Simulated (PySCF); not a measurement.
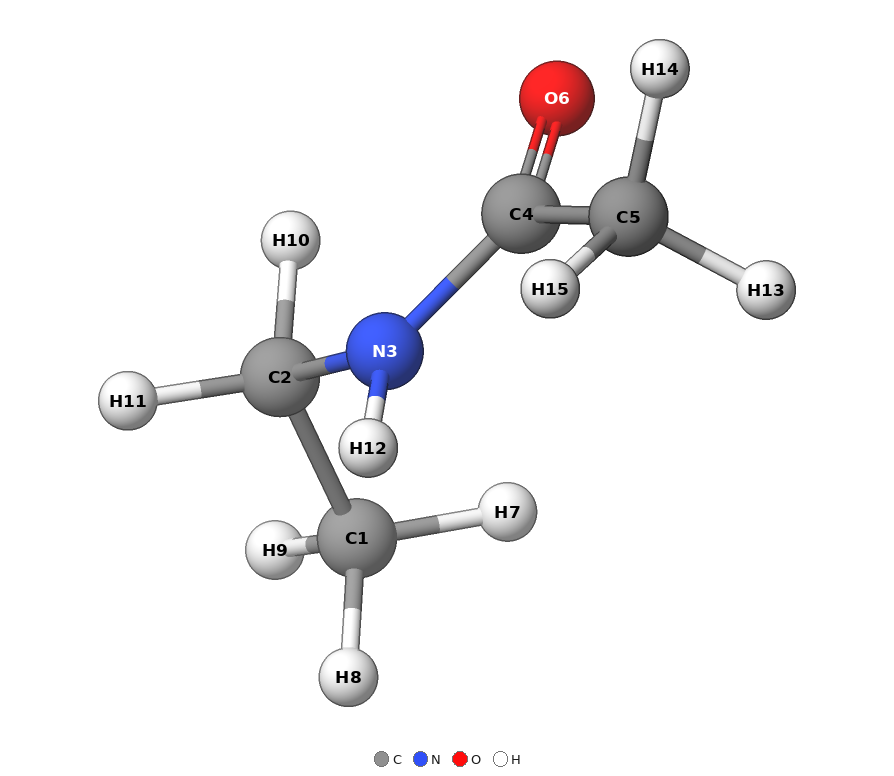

Computed geometry: PBE0-D3(BJ)/def2-SVP optimisation. No frequency run is at hand to confirm it as a minimum. Level of theory: B3LYP/6-31G-J indirect spin-spin coupling, non-relativistic, gas phase (PySCF 2.14.0). Isotopes: 13C, 1H, 15N, 17O.

Give the spin–spin coupling constants of these pairs, with the number of bonds between them: C2/N3, N3/C4, N3/C5, N3/H10, N3/H9, N3/H8, N3/H14, N3/H15, N3/H7.

| pair | bonds apart | J (Hz) |
| --- | --- | --- |
| C2, N3 | 1 | −12.4 |
| N3, C4 | 1 | −14.7 |
| N3, C5 | 2 | −11.7 |
| N3, H10 | 2 | 1.4 |
| N3, H9 | 3 | −6.7 |
| N3, H8 | 3 | −1.3 |
| N3, H14 | 3 | −2.5 |
| N3, H15 | 3 | −0.6 |
| N3, H7 | 3 | −1.2 |

Timing: the B3LYP/6-31G-J indirect spin-spin coupling run behind this (15 atoms in its input) took 14 s (wall time) on one thread (processor not recorded).
